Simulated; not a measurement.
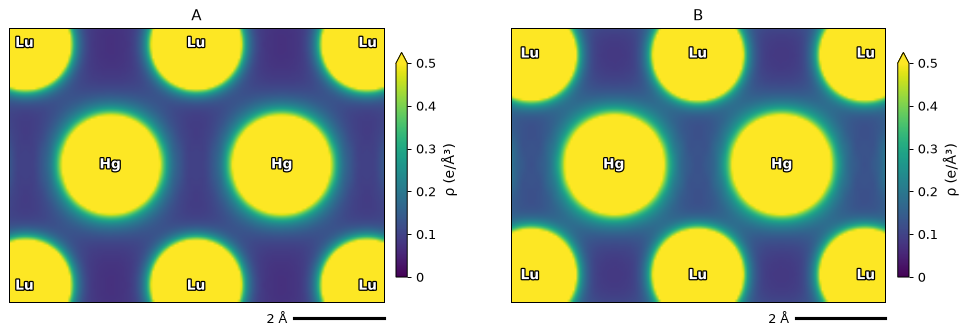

LuHg. The valence electron density of two cells that differ in size and shape, on the (110) plane of each (indices in the axes of the calculation cell), at one length scale and on one colour scale: A has 28.3 Å³ an atom and B 23.1.

Theory: DFT PBE, scalar-relativistic, plane waves, PAW.

In a PAW calculation such maps are meaningful between the atoms, not at the nuclei.

The larger cell:

```
CELL_PARAMETERS angstrom
3.83884 0.00000 0.00000
0.00000 3.83884 0.00000
0.00000 0.00000 3.83884
ATOMIC_POSITIONS crystal
Lu 0.00000 0.00000 0.00000
Hg 0.50000 0.50000 0.50000
```

The smaller cell: a = 3.505 Å, b = 3.505 Å, c = 3.758 Å, α = 90.00°, β = 90.00°, γ = 90.00°.

### What does the compression do to the bonding and the properties?

From the larger cell to the smaller, Lu–Hg goes from 3.32 to 3.11 Å, and the density at its midpoint from 0.14 to 0.19 e/Å³; the pressure goes from −7 to 4.4 GPa.

Of two timed runs behind this (PBE single point; inputs of 2 atoms), the shorter took 6.3 s of wall time and the longer 13 s, on 2 threads of Intel Xeon Platinum 8259CL (Skylake/Cascade Lake). The hosts were shared with other jobs. The program was a development build.
